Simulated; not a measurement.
# States layer by layer in two layers of 1T-GeF₂

The density of states of two layers of 1T-GeF₂, projected onto the atoms of each layer (PBE-D4, 30 × 30 k-points in the plane). Symbols along the top name the layers, the dashed line is the valence edge. The brightest or darkest 1 % of values share one colour.

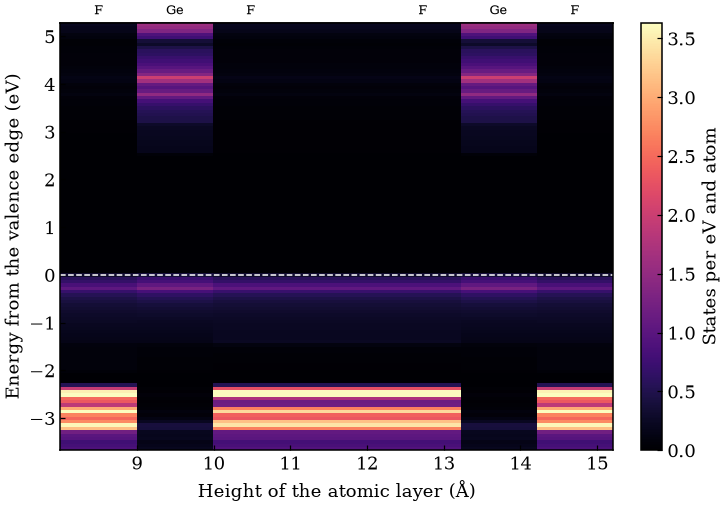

On this mesh of k-points the gap is 2.49 eV, and no layer has states in it. In the top 1 eV of the valence band the Ge layers at 9.5 and 13.7 Å have the most states per atom (0.57 per eV), in the lowest 1 eV of the conduction band the Ge layers at 9.5 and 13.7 Å (0.26). Whether such a sheet can be made isn't tested here.

Unless a measurement is named, the values are calculated.

Measured cost: 32 s on 2 threads of AMD EPYC 9R45 (Zen 5), shared host (SCF and DOS, PBE-D4, GeF2, 6 atoms, k-mesh 30×30×1, cutoff 600 eV).
